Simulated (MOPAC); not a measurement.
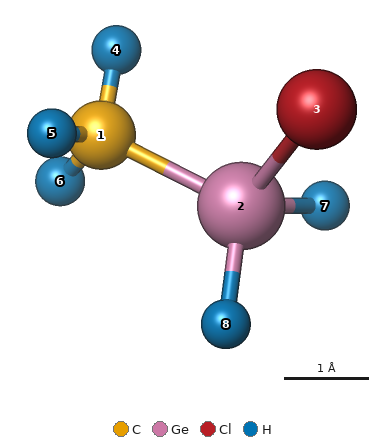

The input geometry (ball-and-stick view, seen at a tilt; atoms are numbered from 1 in the order of the input). Sticks mark near contacts. Bond lengths as drawn: Cl–Ge 2.16 Å, C–Ge 1.94 Å, C–H 0.99 to 1.09 Å and Ge–H 1.54 Å.

# Run report: CH5ClGe, grid calculation (part 1 of 2)

System: CH5ClGe, SMILES [CH3][GeH2][Cl].
Method: PM6-D3, closed shell, dispersion D3 (MOPAC 23.2.5).

The geometry comes from this level: PBE0-D4/def2-TZVP.

**Input (job.mop)**
```
PM6-D3 POINT2=4 CHARGE=0 GNORM=1 STEP1=0.1 STEP2=40 POINT1=5 AUX(PRECISION=6) THREADS=1
CH5ClGe

C     0.000000  0    0.000000  0    0.000000  0   0   0   0
Ge    1.939854  1    0.000000  0    0.000000  0   1   0   0
Cl    2.164513  1  107.486410  1    0.000000  0   2   1   0
H     1.089918  1  109.838730  1   60.017670  1   1   2   3
H     0.990000 -1  109.063350  1  120.427650  1   1   4   2
H     1.091602  1  109.066010  1  119.013410  1   1   4   5
H     1.535967  1  112.780650  1  -56.672770  1   2   1   4
H     1.535874  1  110.902370  1  127.610000 -1   2   7   1
```

Run on 1 thread of Arm Neoverse N1, 16 GiB of memory available, shared host.

Run as:
```bash
mopac job.mop
```

**What the program printed**
```
MOPAC v23.2.5
PM6-D3 CALCULATION RESULTS

 *  PM6-D3     - CORRECT DISPERSION USING D3 METHOD
 *
 *
 *
 *                 CHARGE ON SYSTEM = 0
 *
 *
 *
 *  STEP1      - FIRST STEP-SIZE IN GRID =   0.10
 *  STEP2      - SECOND STEP-SIZE IN GRID =  40.00
 *  POINT1     - NUMBER OF ROWS IN GRID =  5
 *  POINT2     - NUMBER OF COLUMNS IN GRID =  4
 *  THREADS=1  - MULTI-THREADING NOT USED
 *  GNORM      - EXIT WHEN GRADIENT NORM DROPS BELOW 1.000
 *  AUX        - OUTPUT AUXILIARY INFORMATION
PM6-D3 POINT2=4 CHARGE=0 GNORM=1 STEP1=0.1 STEP2=40 POINT1=5 AUX(PRECISION=6) THREADS=1
 CH5ClGe

  ATOM    CHEMICAL      BOND LENGTH      BOND ANGLE     TWIST ANGLE
 NUMBER    SYMBOL       (ANGSTROMS)      (DEGREES)       (DEGREES)
   (I)                     NA:I           NB:NA:I       NC:NB:NA:I       NA    NB    NC
     1       C          0.00000000       0.0000000       0.0000000        0     0     0
     2      Ge          1.93985400  *    0.0000000       0.0000000        1     0     0
     3      Cl          2.16451300  *  107.4864100  *    0.0000000        2     1     0
     4       H          1.08991800  *  109.8387300  *   60.0176700  *     1     2     3
     5       H          0.99000000  +  109.0633500  *  120.4276500  *     1     4     2
     6       H          1.09160200  *  109.0660100  *  119.0134100  *     1     4     5
     7       H          1.53596700  *  112.7806500  *  -56.6727700  *     2     1     4
     8       H          1.53587400  *  110.9023700  *  127.6100000  +     2     7     1

          CARTESIAN COORDINATES

    NO.       ATOM           X           Y           Z

     1         C          0.0000      0.0000      0.0000
     2        Ge          1.9399      0.0000      0.0000
     3        Cl          2.5902      2.0645      0.0000
     4         H         -0.3699      0.5123     -0.8880
     5         H         -0.3360      0.4665      0.8060
     6         H         -0.3724     -1.0261      0.0008
     7         H          2.5346     -0.6361     -1.2653
     8         H          2.5350     -0.6363      1.2648

           Empirical Formula: C H5 Ge Cl  =     8 atoms

      MOLECULAR POINT GROUP   :   Cs

      RHF CALCULATION, NO. OF DOUBLY OCCUPIED LEVELS = 10

          DIAGONAL MATRIX USED AS START HESSIAN

 CYCLE:     1 TIME:   0.008 TIME LEFT:  2.00D  GRAD.:    19.453 HEAT: -25.05728
 CYCLE:     2 TIME:   0.004 TIME LEFT:  2.00D  GRAD.:    12.405 HEAT: -25.46327
 CYCLE:     3 TIME:   0.004 TIME LEFT:  2.00D  GRAD.:     7.157 HEAT: -25.87982
 CYCLE:     4 TIME:   0.004 TIME LEFT:  2.00D  GRAD.:     6.284 HEAT: -25.95458
 CYCLE:     5 TIME:   0.004 TIME LEFT:  2.00D  GRAD.:     2.685 HEAT: -26.07609
 CYCLE:     6 TIME:   0.004 TIME LEFT:  2.00D  GRAD.:     2.053 HEAT: -26.08946
 CYCLE:     7 TIME:   0.004 TIME LEFT:  2.00D  GRAD.:     1.381 HEAT: -26.10195
 CYCLE:     8 TIME:   0.004 TIME LEFT:  2.00D  GRAD.:     0.945 HEAT: -26.10522

     GRADIENT =  0.94462 IS LESS THAN CUTOFF =  1.00000

 :         0.99000       127.61000           -26.105221         1   19
 RESTART FILE WRITTEN,      TIME LEFT:  2.00D  GRAD.:    76.851 HEAT: -10.13517
 RESTART FILE WRITTEN,      TIME LEFT:  2.00D  GRAD.:    17.343 HEAT: -20.46224
 RESTART FILE WRITTEN,      TIME LEFT:  2.00D  GRAD.:     9.747 HEAT: -20.99664
 RESTART FILE WRITTEN,      TIME LEFT:  2.00D  GRAD.:     5.599 HEAT: -21.21092
 RESTART FILE WRITTEN,      TIME LEFT:  2.00D  GRAD.:     4.047 HEAT: -21.33858
 RESTART FILE WRITTEN,      TIME LEFT:  2.00D  GRAD.:     3.089 HEAT: -21.36571
 RESTART FILE WRITTEN,      TIME LEFT:  2.00D  GRAD.:     1.488 HEAT: -21.38043
 RESTART FILE WRITTEN,      TIME LEFT:  2.00D  GRAD.:     0.981 HEAT: -21.38478

     GRADIENT =  0.98080 IS LESS THAN CUTOFF =  1.00000

 :         0.99000       167.61000           -21.384776         2   18
 RESTART FILE WRITTEN,      TIME LEFT:  2.00D  GRAD.:    81.776 HEAT:  5.562347
 RESTART FILE WRITTEN,      TIME LEFT:  2.00D  GRAD.:    21.033 HEAT: -5.766183
 RESTART FILE WRITTEN,      TIME LEFT:  2.00D  GRAD.:     8.979 HEAT: -6.368704
 RESTART FILE WRITTEN,      TIME LEFT:  2.00D  GRAD.:     4.489 HEAT: -6.463681
 RESTART FILE WRITTEN,      TIME LEFT:  2.00D  GRAD.:     1.960 HEAT: -6.501842
 RESTART FILE WRITTEN,      TIME LEFT:  2.00D  GRAD.:     1.761 HEAT: -6.511431
 RESTART FILE WRITTEN,      TIME LEFT:  2.00D  GRAD.:     1.833 HEAT: -6.528019
 RESTART FILE WRITTEN,      TIME LEFT:  2.00D  GRAD.:     1.545 HEAT: -6.538314
 RESTART FILE WRITTEN,      TIME LEFT:  2.00D  GRAD.:     0.953 HEAT: -6.543647

     GRADIENT =  0.95253 IS LESS THAN CUTOFF =  1.00000

 :         0.99000       207.61000            -6.543649         3   17
 RESTART FILE WRITTEN,      TIME LEFT:  2.00D  GRAD.:    54.245 HEAT:  21.30671
 RESTART FILE WRITTEN,      TIME LEFT:  2.00D  GRAD.:    18.554 HEAT:  10.07120
 RESTART FILE WRITTEN,      TIME LEFT:  2.00D  GRAD.:    36.719 HEAT:  7.727123
 RESTART FILE WRITTEN,      TIME LEFT:  2.00D  GRAD.:    27.745 HEAT:  5.374486
 RESTART FILE WRITTEN,      TIME LEFT:  2.00D  GRAD.:    22.287 HEAT: 0.5015737
 RESTART FILE WRITTEN,      TIME LEFT:  2.00D  GRAD.:    18.339 HEAT: -1.071904
 RESTART FILE WRITTEN,      TIME LEFT:  2.00D  GRAD.:    10.272 HEAT: -1.573121
 RESTART FILE WRITTEN,      TIME LEFT:  2.00D  GRAD.:     7.617 HEAT: -2.294652
 RESTART FILE WRITTEN,      TIME LEFT:  2.00D  GRAD.:     5.483 HEAT: -2.423482
 RESTART FILE WRITTEN,      TIME LEFT:  2.00D  GRAD.:     2.464 HEAT: -2.513401
 RESTART FILE WRITTEN,      TIME LEFT:  2.00D  GRAD.:     1.211 HEAT: -2.536458
 RESTART FILE WRITTEN,      TIME LEFT:  2.00D  GRAD.:     0.819 HEAT: -2.538779

     GRADIENT =  0.81890 IS LESS THAN CUTOFF =  1.00000

 :         0.99000       247.61000            -2.538779         4   16
 RESTART FILE WRITTEN,      TIME LEFT:  2.00D  GRAD.:     6.376 HEAT: -5.512365
 RESTART FILE WRITTEN,      TIME LEFT:  2.00D  GRAD.:     3.275 HEAT: -5.576799
 RESTART FILE WRITTEN,      TIME LEFT:  2.00D  GRAD.:     1.732 HEAT: -5.599803
 RESTART FILE WRITTEN,      TIME LEFT:  2.00D  GRAD.:     1.442 HEAT: -5.606080
 RESTART FILE WRITTEN,      TIME LEFT:  2.00D  GRAD.:     1.221 HEAT: -5.614203
 RESTART FILE WRITTEN,      TIME LEFT:  2.00D  GRAD.:     0.822 HEAT: -5.616668

     GRADIENT =  0.82152 IS LESS THAN CUTOFF =  1.00000

 :         1.09000       247.61000            -5.616668         5   15
 RESTART FILE WRITTEN,      TIME LEFT:  2.00D  GRAD.:    52.293 HEAT:  14.79904
 RESTART FILE WRITTEN,      TIME LEFT:  2.00D  GRAD.:    20.570 HEAT:  2.353433
 RESTART FILE WRITTEN,      TIME LEFT:  2.00D  GRAD.:    30.090 HEAT: -3.132449
 RESTART FILE WRITTEN,      TIME LEFT:  2.00D  GRAD.:    21.672 HEAT: -8.092066
 RESTART FILE WRITTEN,      TIME LEFT:  2.00D  GRAD.:    13.624 HEAT: -9.687281
 RESTART FILE WRITTEN,      TIME LEFT:  2.00D  GRAD.:     8.812 HEAT: -9.961474
 RESTART FILE WRITTEN,      TIME LEFT:  2.00D  GRAD.:     1.778 HEAT: -10.15044
 RESTART FILE WRITTEN,      TIME LEFT:  2.00D  GRAD.:     1.115 HEAT: -10.16482
 RESTART FILE WRITTEN,      TIME LEFT:  2.00D  GRAD.:     0.852 HEAT: -10.16918

     GRADIENT =  0.85157 IS LESS THAN CUTOFF =  1.00000

 :         1.09000       207.61000           -10.169177         6   14
 RESTART FILE WRITTEN,      TIME LEFT:  2.00D  GRAD.:    45.008 HEAT: -18.22756
 RESTART FILE WRITTEN,      TIME LEFT:  2.00D  GRAD.:    20.967 HEAT: -22.60208
 RESTART FILE WRITTEN,      TIME LEFT:  2.00D  GRAD.:     9.380 HEAT: -24.69970
 RESTART FILE WRITTEN,      TIME LEFT:  2.00D  GRAD.:     3.161 HEAT: -24.92024
 RESTART FILE WRITTEN,      TIME LEFT:  2.00D  GRAD.:     1.863 HEAT: -24.94294
 RESTART FILE WRITTEN,      TIME LEFT:  2.00D  GRAD.:     0.928 HEAT: -24.95524

     GRADIENT =  0.92758 IS LESS THAN CUTOFF =  1.00000

 :         1.09000       167.61000           -24.955247         7   13
 RESTART FILE WRITTEN,      TIME LEFT:  2.00D  GRAD.:    42.761 HEAT: -22.85471
 RESTART FILE WRITTEN,      TIME LEFT:  2.00D  GRAD.:    16.391 HEAT: -27.91700
 RESTART FILE WRITTEN,      TIME LEFT:  2.00D  GRAD.:     4.778 HEAT: -29.46259
 RESTART FILE WRITTEN,      TIME LEFT:  2.00D  GRAD.:     2.093 HEAT: -29.59991
 RESTART FILE WRITTEN,      TIME LEFT:  2.00D  GRAD.:     0.725 HEAT: -29.60978

     GRADIENT =  0.72515 IS LESS THAN CUTOFF =  1.00000

 :         1.09000       127.61000           -29.609778         8   12
 RESTART FILE WRITTEN,      TIME LEFT:  2.00D  GRAD.:     6.104 HEAT: -27.23482
 RESTART FILE WRITTEN,      TIME LEFT:  2.00D  GRAD.:     1.348 HEAT: -27.34288
 RESTART FILE WRITTEN,      TIME LEFT:  2.00D  GRAD.:     0.641 HEAT: -27.34860

     GRADIENT =  0.64070 IS LESS THAN CUTOFF =  1.00000

 :         1.19000       127.61000           -27.348587         9   11
 RESTART FILE WRITTEN,      TIME LEFT:  2.00D  GRAD.:    77.697 HEAT: -11.21717
 RESTART FILE WRITTEN,      TIME LEFT:  2.00D  GRAD.:    23.775 HEAT: -21.01902
 RESTART FILE WRITTEN,      TIME LEFT:  2.00D  GRAD.:     6.469 HEAT: -22.71679
 RESTART FILE WRITTEN,      TIME LEFT:  2.00D  GRAD.:     0.977 HEAT: -22.80566

     GRADIENT =  0.97691 IS LESS THAN CUTOFF =  1.00000

 :         1.19000       167.61000           -22.805717        10   10
 RESTART FILE WRITTEN,      TIME LEFT:  2.00D  GRAD.:    82.563 HEAT:  4.412979
 RESTART FILE WRITTEN,      TIME LEFT:  2.00D  GRAD.:    19.606 HEAT: -7.044536
 RESTART FILE WRITTEN,      TIME LEFT:  2.00D  GRAD.:     3.881 HEAT: -7.927265
 RESTART FILE WRITTEN,      TIME LEFT:  2.00D  GRAD.:     1.938 HEAT: -7.970181
 RESTART FILE WRITTEN,      TIME LEFT:  2.00D  GRAD.:     1.832 HEAT: -7.989901
 RESTART FILE WRITTEN,      TIME LEFT:  2.00D  GRAD.:     2.046 HEAT: -8.012936
 RESTART FILE WRITTEN,      TIME LEFT:  2.00D  GRAD.:     1.984 HEAT: -8.037791
 RESTART FILE WRITTEN,      TIME LEFT:  2.00D  GRAD.:     1.556 HEAT: -8.060670
 RESTART FILE WRITTEN,      TIME LEFT:  2.00D  GRAD.:     1.181 HEAT: -8.083797
 RESTART FILE WRITTEN,      TIME LEFT:  2.00D  GRAD.:     0.950 HEAT: -8.098872

     GRADIENT =  0.95009 IS LESS THAN CUTOFF =  1.00000

 :         1.19000       207.61000            -8.098873        11    9
 RESTART FILE WRITTEN,      TIME LEFT:  2.00D  GRAD.:    55.871 HEAT:  21.35150
 RESTART FILE WRITTEN,      TIME LEFT:  2.00D  GRAD.:    19.738 HEAT:  9.923442
 RESTART FILE WRITTEN,      TIME LEFT:  2.00D  GRAD.:    34.275 HEAT:  6.355667
 RESTART FILE WRITTEN,      TIME LEFT:  2.00D  GRAD.:    31.273 HEAT:  2.224928
 RESTART FILE WRITTEN,      TIME LEFT:  2.00D  GRAD.:    10.451 HEAT: -2.173705
 RESTART FILE WRITTEN,      TIME LEFT:  2.00D  GRAD.:     6.935 HEAT: -2.658317
 RESTART FILE WRITTEN,      TIME LEFT:  2.00D  GRAD.:     5.417 HEAT: -2.832316
 RESTART FILE WRITTEN,      TIME LEFT:  2.00D  GRAD.:     1.572 HEAT: -2.932782
 RESTART FILE WRITTEN,      TIME LEFT:  2.00D  GRAD.:     1.001 HEAT: -2.952720
 RESTART FILE WRITTEN,      TIME LEFT:  2.00D  GRAD.:     0.520 HEAT: -2.965055

     GRADIENT =  0.52045 IS LESS THAN CUTOFF =  1.00000

 :         1.19000       247.61000            -2.965055        12    8
 RESTART FILE WRITTEN,      TIME LEFT:  2.00D  GRAD.:     5.079 HEAT:  4.189261
 RESTART FILE WRITTEN,      TIME LEFT:  2.00D  GRAD.:     1.666 HEAT:  4.102264
 RESTART FILE WRITTEN,      TIME LEFT:  2.00D  GRAD.:     1.045 HEAT:  4.099373
 RESTART FILE WRITTEN,      TIME LEFT:  2.00D  GRAD.:     0.357 HEAT:  4.094983

     GRADIENT =  0.35727 IS LESS THAN CUTOFF =  1.00000

 :         1.29000       247.61000             4.094982        13    7
 RESTART FILE WRITTEN,      TIME LEFT:  2.00D  GRAD.:    52.027 HEAT:  24.34501
 RESTART FILE WRITTEN,      TIME LEFT:  2.00D  GRAD.:    35.215 HEAT:  20.15998
 RESTART FILE WRITTEN,      TIME LEFT:  2.00D  GRAD.:    22.397 HEAT:  14.69077
 RESTART FILE WRITTEN,      TIME LEFT:  2.00D  GRAD.:    18.966 HEAT:  7.728496
 RESTART FILE WRITTEN,      TIME LEFT:  2.00D  GRAD.:    19.474 HEAT:  1.853588
 RESTART FILE WRITTEN,      TIME LEFT:  2.00D  GRAD.:    24.252 HEAT:-0.7863299
 RESTART FILE WRITTEN,      TIME LEFT:  2.00D  GRAD.:    14.937 HEAT:-0.8448625
 RESTART FILE WRITTEN,      TIME LEFT:  2.00D  GRAD.:     8.371 HEAT: -1.390485
 RESTART FILE WRITTEN,      TIME LEFT:  2.00D  GRAD.:     2.558 HEAT: -1.582106
 RESTART FILE WRITTEN,      TIME LEFT:  2.00D  GRAD.:     1.132 HEAT: -1.606664
 RESTART FILE WRITTEN,      TIME LEFT:  2.00D  GRAD.:     0.729 HEAT: -1.611480

     GRADIENT =  0.72911 IS LESS THAN CUTOFF =  1.00000

 :         1.29000       207.61000            -1.611480        14    6
 RESTART FILE WRITTEN,      TIME LEFT:  2.00D  GRAD.:    44.955 HEAT: -9.503070
 RESTART FILE WRITTEN,      TIME LEFT:  2.00D  GRAD.:    21.086 HEAT: -13.06073
 RESTART FILE WRITTEN,      TIME LEFT:  2.00D  GRAD.:    10.265 HEAT: -16.21085
 RESTART FILE WRITTEN,      TIME LEFT:  2.00D  GRAD.:     3.606 HEAT: -16.43588
 RESTART FILE WRITTEN,      TIME LEFT:  2.00D  GRAD.:     1.536 HEAT: -16.46072
 RESTART FILE WRITTEN,      TIME LEFT:  2.00D  GRAD.:     0.487 HEAT: -16.46712

     GRADIENT =  0.48741 IS LESS THAN CUTOFF =  1.00000

 :         1.29000       167.61000           -16.467123        15    5
 RESTART FILE WRITTEN,      TIME LEFT:  2.00D  GRAD.:    43.151 HEAT: -14.20712
 RESTART FILE WRITTEN,      TIME LEFT:  2.00D  GRAD.:    11.688 HEAT: -19.98176
 RESTART FILE WRITTEN,      TIME LEFT:  2.00D  GRAD.:     3.385 HEAT: -20.82819
 RESTART FILE WRITTEN,      TIME LEFT:  2.00D  GRAD.:     0.903 HEAT: -20.86200

     GRADIENT =  0.90284 IS LESS THAN CUTOFF =  1.00000

 :         1.29000       127.61000           -20.862027        16    4
 RESTART FILE WRITTEN,      TIME LEFT:  2.00D  GRAD.:     5.198 HEAT: -11.08923
 RESTART FILE WRITTEN,      TIME LEFT:  2.00D  GRAD.:     1.143 HEAT: -11.17920
 RESTART FILE WRITTEN,      TIME LEFT:  2.00D  GRAD.:     1.236 HEAT: -11.18187
 RESTART FILE WRITTEN,      TIME LEFT:  2.00D  GRAD.:     0.399 HEAT: -11.18569

     GRADIENT =  0.39934 IS LESS THAN CUTOFF =  1.00000

 :         1.39000       127.61000           -11.185665        17    3
 RESTART FILE WRITTEN,      TIME LEFT:  2.00D  GRAD.:    77.443 HEAT:  4.169441
 RESTART FILE WRITTEN,      TIME LEFT:  2.00D  GRAD.:    27.995 HEAT: -4.779917
 RESTART FILE WRITTEN,      TIME LEFT:  2.00D  GRAD.:    10.101 HEAT: -6.755627
 RESTART FILE WRITTEN,      TIME LEFT:  2.00D  GRAD.:     4.405 HEAT: -6.928929
 RESTART FILE WRITTEN,      TIME LEFT:  2.00D  GRAD.:     0.586 HEAT: -6.969815

     GRADIENT =  0.58650 IS LESS THAN CUTOFF =  1.00000

 :         1.39000       167.61000            -6.969846        18    2
 RESTART FILE WRITTEN,      TIME LEFT:  2.00D  GRAD.:    81.784 HEAT:  20.18651
 RESTART FILE WRITTEN,      TIME LEFT:  2.00D  GRAD.:    19.305 HEAT:  8.824254
 RESTART FILE WRITTEN,      TIME LEFT:  2.00D  GRAD.:     3.645 HEAT:  8.008907
 RESTART FILE WRITTEN,      TIME LEFT:  2.00D  GRAD.:     1.319 HEAT:  7.973324
 RESTART FILE WRITTEN,      TIME LEFT:  2.00D  GRAD.:     1.134 HEAT:  7.956379
 RESTART FILE WRITTEN,      TIME LEFT:  2.00D  GRAD.:     1.457 HEAT:  7.947428
 RESTART FILE WRITTEN,      TIME LEFT:  2.00D  GRAD.:     0.715 HEAT:  7.943553

     GRADIENT =  0.71523 IS LESS THAN CUTOFF =  1.00000

 :         1.39000       207.61000             7.943552        19    1
 RESTART FILE WRITTEN,      TIME LEFT:  2.00D  GRAD.:    57.101 HEAT:  37.48225
 RESTART FILE WRITTEN,      TIME LEFT:  2.00D  GRAD.:    19.668 HEAT:  27.06956
 RESTART FILE WRITTEN,      TIME LEFT:  2.00D  GRAD.:    25.729 HEAT:  23.85226
 RESTART FILE WRITTEN,      TIME LEFT:  2.00D  GRAD.:    28.349 HEAT:  19.09082
 RESTART FILE WRITTEN,      TIME LEFT:  2.00D  GRAD.:    23.155 HEAT:  16.21931
 RESTART FILE WRITTEN,      TIME LEFT:  2.00D  GRAD.:     7.361 HEAT:  14.62964
 RESTART FILE WRITTEN,      TIME LEFT:  2.00D  GRAD.:     3.110 HEAT:  14.38130
 RESTART FILE WRITTEN,      TIME LEFT:  2.00D  GRAD.:     1.687 HEAT:  14.34581
 RESTART FILE WRITTEN,      TIME LEFT:  2.00D  GRAD.:     3.169 HEAT:  14.32851
 RESTART FILE WRITTEN,      TIME LEFT:  2.00D  GRAD.:     1.587 HEAT:  14.30404
 RESTART FILE WRITTEN,      TIME LEFT:  2.00D  GRAD.:     2.622 HEAT:  14.28742
 RESTART FILE WRITTEN,      TIME LEFT:  2.00D  GRAD.:     1.141 HEAT:  14.26899
 RESTART FILE WRITTEN,      TIME LEFT:  2.00D  GRAD.:     0.512 HEAT:  14.25638

     GRADIENT =  0.51156 IS LESS THAN CUTOFF =  1.00000

 :         1.39000       247.61000            14.256389        20    0

       FIRST VARIABLE   SECOND VARIABLE FUNCTION
 :         0.99000       127.61000      -26.105221
 PM6-D3 POINT2=4 CHARGE=0 GNORM=1 STEP1=0.1 STEP2=40 POINT1=5 AUX(PRECISION=6) THREADS=1
 CH5ClGe
```

The MOPAC run behind this (8 atoms in its input) took 0.68 s of wall time on one thread of Arm Neoverse N1. The machine was shared, so the time is rough.
